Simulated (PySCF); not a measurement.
# Run report: BH2Cl, single-point calculation

System: BH2Cl, SMILES [H]B([H])Cl.
Method: RPA (BP86)/ANO-RCC-VDZP, RKS, sfX2C (PySCF 2.14.0).

The geometry comes from this level: GFN2-xTB.

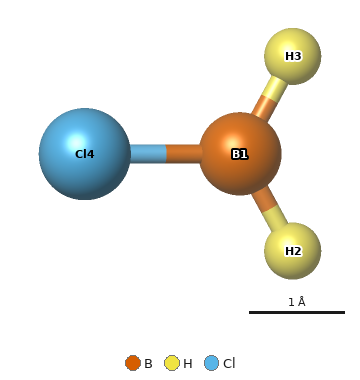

**Figure 1.** The input geometry (ball-and-stick view, seen at a tilt; atoms are numbered from 1 in the order of the input).

## Input file (calc.py)
```python
from pyscf import gto, dft
from pyscf.gw.rpa import RPA

system = gto.M(
    atom='B 0.069310 0.114420 -0.000410; H 1.240090 0.070720 0.015540; H -0.512130 1.131590 -0.018950; Cl -0.797280 -1.316740 0.003830',
    verbose=3,
    charge=0,
    max_memory=1860,
    basis='ano-rcc-vdzp',
)

myscf = dft.RKS(system, xc='bp86')
myscf = myscf.sfx2c1e()
myscf.conv_tol = 1e-10
myscf.grids.level = 4
myscf.kernel()
if not myscf.converged:
    myscf = myscf.newton().run(myscf.mo_coeff, myscf.mo_occ)

rpa = RPA(myscf, frozen=6)
rpa.kernel()
e_exx = myscf.to_hf().energy_tot(myscf.make_rdm1())
energy = e_exx + rpa.e_corr
print('E = %.10f Eh' % energy)
```

Run as:
```bash
OMP_NUM_THREADS=1 python calc.py
```

## Log
```
converged SCF energy = -487.757879653664

WARN: Even tempered Gaussians are generated as DF auxbasis for  B Cl H

WARN: Destination object of to_hf/to_ks method is not an X2C object. Convert dst to X2C object.

E(RPA) = -487.192818762624  E_corr = -0.398016636140951  E_hf = -486.794802126483

WARN: Destination object of to_hf/to_ks method is not an X2C object. Convert dst to X2C object.

E = -487.1928246407 Eh
```

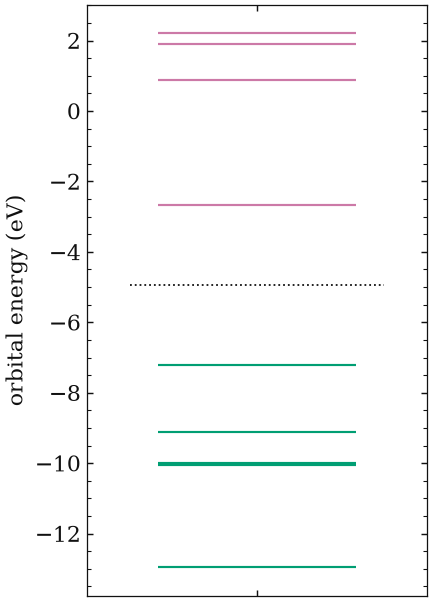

**Figure 2.** Orbital energies near the frontier (SCF reference); the dotted line parts filled from empty levels, and levels within 0.02 eV of each other stand side by side. Highest filled −7.22 eV, lowest empty −2.66 eV, 4.56 eV apart.

## Key numbers

```tsv
quantity	value
outcome	converged
total energy	−487.192825 hartree
SCF energy	−487.757880 hartree
correlation energy	−0.398017 hartree
basis functions	42
HOMO of the SCF reference	−7.22 eV
LUMO of the SCF reference	−2.66 eV
hardware	1 thread of Arm Neoverse V1, 24 GiB of memory available, shared host
wall time	6.6 s
peak memory	0.24 GiB
```
